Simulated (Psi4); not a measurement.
**Run report: C₃H₉Al, single-point calculation**

System: C₃H₉Al, SMILES [CH3][Al]([CH3])[CH3].
Method: B3LYP/def2-TZVPP, RKS, dispersion D4 (Psi4 1.11).

The geometry was optimised with PBE0/def2-TZVP.

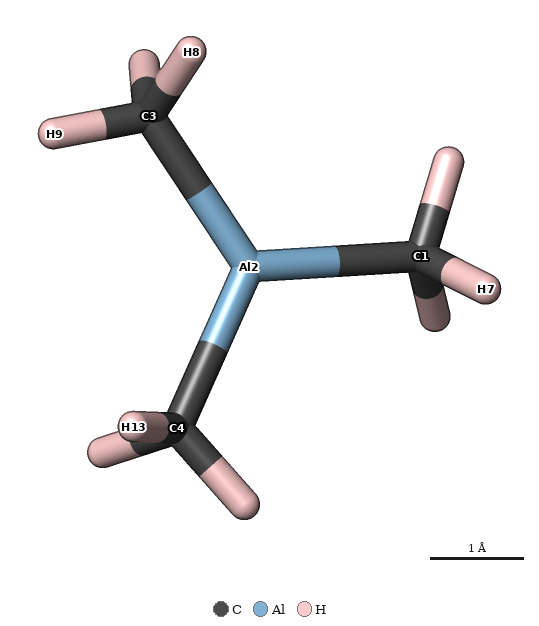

Figure 1. The structure as given in the input (stick view, seen at a tilt; atoms are numbered from 1 in the order of the input). Sticks mark near contacts. Bond lengths as drawn: Al–C 1.96 Å and C–H 1.09 to 1.10 Å.

**Input (calc.py)**
```python
import psi4

psi4.set_memory(5500000000)
psi4.set_num_threads(2)
psi4.set_output_file('output.dat', False)

with open('c3h9al.xyz') as f:
    atoms = ''.join(f.readlines()[2:])
m = psi4.geometry('0 1\n' + atoms + 'symmetry c1')

psi4.set_options({
    'basis': 'def2-TZVPP',
    'scf_type': 'df',
    'dft_radial_points': 99,
    'dft_spherical_points': 590,
})

result, w = psi4.energy('b3lyp-d4', molecule=m, return_wfn=True)
print('E =', round(result, 9))
```

**File c3h9al.xyz**
```
13
C3H9Al
C     -0.509702     1.694243    -0.823085
Al     0.014786    -0.012856    -0.019517
C      1.235727    -0.042625     1.511157
C     -0.685275    -1.692953    -0.741871
H     -0.105464     2.563926    -0.299155
H     -1.600167     1.797048    -0.850409
H     -0.175076     1.751272    -1.865299
H      2.204767     0.395109     1.244994
H      1.423401    -1.047466     1.897720
H      0.847388     0.565167     2.336029
H     -1.248484    -1.569186    -1.670153
H     -1.353362    -2.170635    -0.015195
H      0.119227    -2.412218    -0.929344
```

Launched with:
```bash
python calc.py
```

**What the program printed**
```
Psi4 1.11 release

   => Loading Basis Set <=

    Name: DEF2-TZVPP
    Role: ORBITAL
    Keyword: BASIS

   => B3LYP-D4(BJ,EEQ)ATM: Empirical Dispersion <=

        a1 =       0.408680
        a2 =       4.538071
       alp =      16.000000
        s6 =       1.000000
        s8 =       2.029294
        s9 =       1.000000
        ga =       3.000000
        gc =       2.000000
        wf =       6.000000

         ---------------------------------------------------------
                                   SCF
                              RKS Reference
                        2 Threads,   5245 MiB Core
         ---------------------------------------------------------

  ==> Geometry <==

    Molecular point group: c1
    Full point group: C1

    Geometry (in Angstrom), charge = 0, multiplicity = 1:

       Center              X                  Y                   Z               Mass
    ------------   -----------------  -----------------  -----------------  -----------------
         C           -0.523595545422     1.707717598803    -0.804706891673    12.000000000000
         AL           0.000892454578     0.000618598803    -0.001138891673    26.981538530000
         C            1.221833454578    -0.029150401197     1.529535108327    12.000000000000
         C           -0.699168545422    -1.679478401197    -0.723492891673    12.000000000000
         H           -0.119357545422     2.577400598803    -0.280776891673     1.007825032230
         H           -1.614060545422     1.810522598803    -0.832030891673     1.007825032230
         H           -0.188969545422     1.764746598803    -1.846920891673     1.007825032230
         H            2.190873454578     0.408583598803     1.263372108327     1.007825032230
         H            1.409507454578    -1.033991401197     1.916098108327     1.007825032230
         H            0.833494454578     0.578641598803     2.354407108327     1.007825032230
         H           -1.262377545422    -1.555711401197    -1.651774891673     1.007825032230
         H           -1.367255545422    -2.157160401197     0.003183108327     1.007825032230
         H            0.105333454578    -2.398743401197    -0.910965891673     1.007825032230

  Running in c1 symmetry.

  Rotational constants: A =      0.16648  B =      0.16612  C =      0.08713 [cm^-1]
  Rotational constants: A =   4990.82660  B =   4980.15174  C =   2612.00731 [MHz]
  Nuclear repulsion =  151.180111947059373

  Charge       = 0
  Multiplicity = 1
  Electrons    = 40
  Nalpha       = 20
  Nbeta        = 20

  ==> Algorithm <==

  SCF Algorithm Type is DF.
  DIIS enabled.
  MOM disabled.
  Fractional occupation disabled.
  Guess Type is SAD.
  Energy threshold   = 1.00e-06
  Density threshold  = 1.00e-06
  Integral threshold = 1.00e-12

  ==> Primary Basis <==

  Basis Set: DEF2-TZVPP
    Blend: DEF2-TZVPP
    Number of shells: 101
    Number of basis functions: 261
    Number of Cartesian functions: 291
    Spherical Harmonics?: true
    Max angular momentum: 3

  ==> DFT Potential <==

   => LibXC <=

    Version 7.1.2

   => Composite Functional: B3LYP-D4BJEEQATM <=

    B3LYP-d4bjeeqatm Hyb-GGA Exchange-Correlation Functional

    Deriv               =              1
    GGA                 =           TRUE
    Meta                =          FALSE

    Exchange Hybrid     =           TRUE
    MP2 Hybrid          =          FALSE

   => Exchange Functionals <=

    0.0800   Slater exchange
    0.7200         Becke 88

   => Exact (HF) Exchange <=

    0.2000               HF

   => Correlation Functionals <=

    0.1900   Vosko, Wilk & Nusair (VWN5_RPA)
    0.8100   Lee, Yang & Parr

   => LibXC Density Thresholds  <==

    XC_HYB_GGA_XC_B3LYP:  1.00E-15

   => Molecular Quadrature <=

    Radial Scheme          =       TREUTLER
    Pruning Scheme         =           NONE
    Nuclear Scheme         =       TREUTLER

    Blocking Scheme        =         OCTREE
    BS radius alpha        =              1
    Pruning alpha          =              1
    Radial Points          =             99
    Spherical Points       =            590
    Total Points           =         717601
    Total Blocks           =           5018
    Max Points             =            256
    Max Functions          =            246
    Weights Tolerance      =       1.00E-15

   => Loading Basis Set <=

    Name: (DEF2-TZVPP AUX)
    Role: JKFIT
    Keyword: DF_BASIS_SCF

  ==> Integral Setup <==

  DFHelper Memory: AOs need 0.259 GiB; user supplied 0.437 GiB.
  SCF_SUBTYPE=INCORE selected. In-core MEM_DF algorithm will be used.
  Using in-core AOs.

  ==> MemDFJK: Density-Fitted J/K Matrices <==

    J tasked:                   Yes
    K tasked:                   Yes
    wK tasked:                   No
    Memory [MiB]:               447
    Algorithm:                 Core
    Schwarz Cutoff:           1E-12
    Mask sparsity (%):       7.1755
    Fitting Condition:        1E-10

   => Auxiliary Basis Set <=

  Basis Set: (DEF2-TZVPP AUX)
    Blend: DEF2-UNIVERSAL-JKFIT
    Number of shells: 167
    Number of basis functions: 515
    Number of Cartesian functions: 602
    Spherical Harmonics?: true
    Max angular momentum: 4

  Cached 100.0% of DFT collocation blocks in 3.405 [GiB].

  Minimum eigenvalue in the overlap matrix is 4.6377314020E-04.
  Reciprocal condition number of the overlap matrix is 6.0273012535E-05.
    Using symmetric orthogonalization.

  ==> Pre-Iterations <==

  SCF Guess: Superposition of Atomic Densities via on-the-fly atomic UHF (no occupation information).

   -------------------------
    Irrep   Nso     Nmo
   -------------------------
     A        261     261
   -------------------------
    Total     261     261
   -------------------------

  ==> Iterations <==

                           Total Energy        Delta E     RMS |[F,P]|

   @DF-RKS iter SAD:  -361.20893445227665   -3.61209e+02   0.00000e+00
   @DF-RKS iter   1:  -361.37728814524394   -1.68354e-01   5.27237e-03 ADIIS/DIIS
   @DF-RKS iter   2:  -360.89341208243832    4.83876e-01   5.72297e-03 ADIIS/DIIS
   @DF-RKS iter   3:  -362.27935553600878   -1.38594e+00   3.78478e-04 ADIIS/DIIS
   @DF-RKS iter   4:  -362.28492252497261   -5.56699e-03   8.42483e-05 DIIS
   @DF-RKS iter   5:  -362.28518729458762   -2.64770e-04   2.39482e-05 DIIS
   @DF-RKS iter   6:  -362.28520822402174   -2.09294e-05   4.19688e-06 DIIS
   @DF-RKS iter   7:  -362.28520851254984   -2.88528e-07   5.14675e-07 DIIS
  Energy and wave function converged.

  ==> Post-Iterations <==

   Electrons on quadrature grid:
      Ntotal   =   40.0000005171 ; deviation = 5.171e-07

    Orbital Energies [Eh]
    ---------------------

    Doubly Occupied:

       1A    -55.984943     2A    -10.133240     3A    -10.133102
       4A    -10.133091     5A     -4.096072     6A     -2.654448
       7A     -2.645332     8A     -2.645325     9A     -0.679212
      10A     -0.665476    11A     -0.665389    12A     -0.392832
      13A     -0.392763    14A     -0.392295    15A     -0.382991
      16A     -0.382936    17A     -0.377424    18A     -0.370086
      19A     -0.268989    20A     -0.268928

    Virtual:

      21A     -0.021324    22A      0.001018    23A      0.051755
      24A      0.051817    25A      0.089270    26A      0.104625
      27A      0.105201    28A      0.108395    29A      0.111269
      30A      0.112778    31A      0.140888    32A      0.156048
      33A      0.156175    34A      0.181710    35A      0.191960
      36A      0.192609    37A      0.216381    38A      0.217330
      39A      0.248859    40A      0.258492    41A      0.259311
      42A      0.267801    43A      0.289981    44A      0.291690
      45A      0.295577    46A      0.296374    47A      0.332867
      48A      0.332915    49A      0.397078    50A      0.417672
      51A      0.432269    52A      0.432791    53A      0.453374
      54A      0.455507    55A      0.459547    56A      0.468371
      57A      0.475633    58A      0.477874    59A      0.537478
      60A      0.539003    61A      0.589850    62A      0.634630
      63A      0.638466    64A      0.639795    65A      0.648268
      66A      0.676012    67A      0.683299    68A      0.732664
      69A      0.734098    70A      0.775521    71A      0.776556
      72A      0.805116    73A      0.834459    74A      0.835187
      75A      0.866759    76A      0.883166    77A      0.884167
      78A      0.923276    79A      0.931232    80A      0.936250
      81A      0.951988    82A      0.955230    83A      0.969450
      84A      1.007959    85A      1.029554    86A      1.034117
      87A      1.037296    88A      1.045075    89A      1.065824
      90A      1.071690    91A      1.078815    92A      1.080422
      93A      1.111617    94A      1.170377    95A      1.192526
      96A      1.219328    97A      1.221432    98A      1.269641
      99A      1.271836   100A      1.287149   101A      1.289137
     102A      1.337987   103A      1.373441   104A      1.423230
     105A      1.446394   106A      1.448264   107A      1.452348
     108A      1.453272   109A      1.475576   110A      1.478152
     111A      1.494748   112A      1.495704   113A      1.502041
     114A      1.503549   115A      1.517950   116A      1.519412
     117A      1.563838   118A      1.601592   119A      1.602837
     120A      1.667977   121A      1.798164   122A      1.925278
     123A      1.928080   124A      1.966198   125A      1.972241
     126A      2.065511   127A      2.105995   128A      2.120501
     129A      2.120860   130A      2.238743   131A      2.434563
     132A      2.438401   133A      2.525440   134A      2.536520
     135A      2.537737   136A      2.570178   137A      2.598594
     138A      2.599746   139A      2.674709   140A      2.720996
     141A      2.722513   142A      2.778405   143A      2.815691
     144A      2.816704   145A      2.817380   146A      2.848692
     147A      2.853120   148A      2.875962   149A      2.877718
     150A      2.883619   151A      2.891160   152A      2.900660
     153A      2.934069   154A      2.980439   155A      2.981245
     156A      2.983793   157A      3.015422   158A      3.016590
     159A      3.103515   160A      3.108806   161A      3.125387
     162A      3.127864   163A      3.183912   164A      3.184801
     165A      3.245664   166A      3.268970   167A      3.308164
     168A      3.308443   169A      3.343028   170A      3.343984
     171A      3.346597   172A      3.390980   173A      3.391579
     174A      3.418521   175A      3.436888   176A      3.470702
     177A      3.471895   178A      3.503051   179A      3.504882
     180A      3.552230   181A      3.554546   182A      3.555882
     183A      3.556163   184A      3.615435   185A      3.617295
     186A      3.620521   187A      3.634521   188A      3.635688
     189A      3.656158   190A      3.777281   191A      3.819466
     192A      3.822270   193A      3.855157   194A      3.858639
     195A      3.868499   196A      3.895568   197A      3.896615
     198A      3.955315   199A      3.960071   200A      3.976569
     201A      3.979192   202A      4.021654   203A      4.025336
     204A      4.044954   205A      4.076791   206A      4.077654
     207A      4.098737   208A      4.127891   209A      4.128158
     210A      4.130656   211A      4.149601   212A      4.155856
     213A      4.158421   214A      4.262092   215A      4.262479
     216A      4.264075   217A      4.301639   218A      4.304576
     219A      4.539472   220A      4.540790   221A      4.540981
     222A      4.542313   223A      4.556084   224A      4.556252
     225A      4.600218   226A      4.637099   227A      4.638767
     228A      5.020287   229A      5.021568   230A      5.024464
     231A      5.085645   232A      5.089244   233A      5.090369
     234A      5.095460   235A      5.100933   236A      5.101465
     237A      5.120384   238A      5.145545   239A      5.146518
     240A      5.175071   241A      5.198648   242A      5.200758
     243A      5.326288   244A      5.344426   245A      5.344501
     246A      5.354072   247A      5.380263   248A      5.380928
     249A      5.612827   250A      5.613491   251A      5.614891
     252A      5.623210   253A      5.625170   254A      5.652241
     255A      8.832891   256A      9.266908   257A      9.709145
     258A      9.710590   259A     23.325525   260A     23.389534
     261A     23.395165

    Final Occupation by Irrep:
              A
    DOCC [    20 ]
    NA   [    20 ]
    NB   [    20 ]

  @DF-RKS Final Energy:  -362.28520851254984

   => Energetics <=

    Nuclear Repulsion Energy =            151.1801119470593733
    One-Electron Energy =                -797.3645668680443350
    Two-Electron Energy =                 314.9217429119638609
    DFT Exchange-Correlation Energy =     -31.0107001682722441
    Empirical Dispersion Energy =          -0.0117963352564859
    VV10 Nonlocal Energy =                  0.0000000000000000
    Total Energy =                       -362.2852085125498434

Computation Completed

Properties will be evaluated at   0.000000,   0.000000,   0.000000 [a0]

Properties computed using the SCF density matrix

 Multipole Moments:

 ------------------------------------------------------------------------------------
     Multipole            Electronic (a.u.)      Nuclear  (a.u.)        Total (a.u.)
 ------------------------------------------------------------------------------------

 L = 1.  Multiply by 2.5417464519 to convert [e a0] to [Debye]
 Dipole X            :          0.0125771           -0.0128385           -0.0002613
 Dipole Y            :          0.0073324           -0.0059282            0.0014043
 Dipole Z            :         -0.0153764            0.0147348           -0.0006416
 Magnitude           :                                                    0.0015659

 ------------------------------------------------------------------------------------

	total time  =         15 seconds =       0.25 minutes
```

**Standard output**
```
E = -362.285208513
```

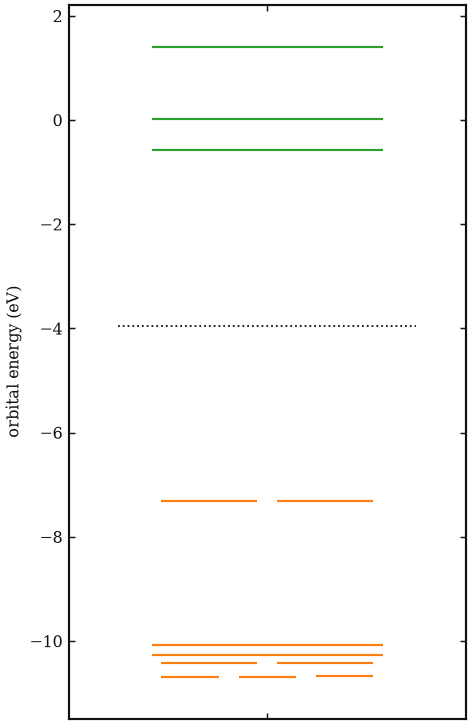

Figure 2. Orbital energies near the frontier; the dotted line parts filled from empty levels, and levels within 0.02 eV of each other stand side by side. Highest filled −7.32 eV, lowest empty −0.58 eV, 6.74 eV apart.

**Summary**

```json
{"quantity": "outcome", "value": "converged"}
{"quantity": "total energy", "value": "−362.285209 hartree"}
{"quantity": "dispersion energy", "value": "−0.011796 hartree"}
{"quantity": "basis functions", "value": "261"}
{"quantity": "HOMO", "value": "−7.32 eV"}
{"quantity": "LUMO", "value": "−0.58 eV"}
{"quantity": "dipole moment", "value": "0.00 D"}
{"quantity": "hardware", "value": "2 threads of Intel Xeon (Granite Rapids), 192 GiB of memory available, shared host"}
{"quantity": "wall time", "value": "16 s (CPU time 48 s)"}
{"quantity": "peak memory", "value": "4 GiB"}
```
